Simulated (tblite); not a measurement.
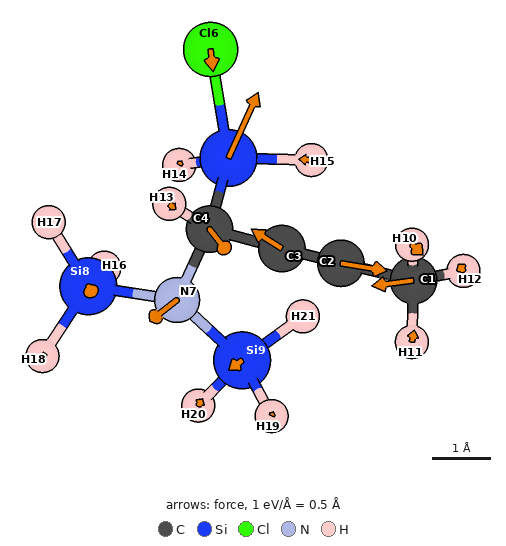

Starting geometry of C₄H₁₂ClNSi₃ with the computed forces as orange arrows. A ball-and-stick model, seen at a tilt.

Method: tblite, GFN2-xTB geometry optimisation, gas phase. 

> What follows when this structure is relaxed?

It isn't relaxed: the largest force vector, on a Si atom, is 2.71 eV/Å. The final displacements have little in common with the starting forces (cosine between the two patterns 0.11). The largest move after the best rigid fit is that of an H atom, 1.78 Å. By element the largest moves are H 1.78 Å, Cl 1.13 Å, N 0.53 Å, Si 0.42 Å, C 0.33 Å. Among the contacts that change: Si–Si 3.311 → 3.892 Å, C–Si 1.836 → 1.923 Å, Cl–Si 2.091 → 2.016 Å, C–Si 2.891 → 2.966 Å. Bond angles that change, for instance: Si–N–Si 114.1° → 126.0°, H–C–H 114.7° → 108.9°, C–C–N 107.0° → 112.5°. Among other motions, groups turn about C–Si by about 30°. Over 231 geometry steps the energy falls by 62.6 kJ/mol.

Cost: the GFN2-xTB geometry optimisation behind this (21 atoms in its input) took 2.9 s (wall time) on one thread of Arm Neoverse V1, with a peak memory of 0.18 GiB. The host was shared with other jobs, which can slow a run.
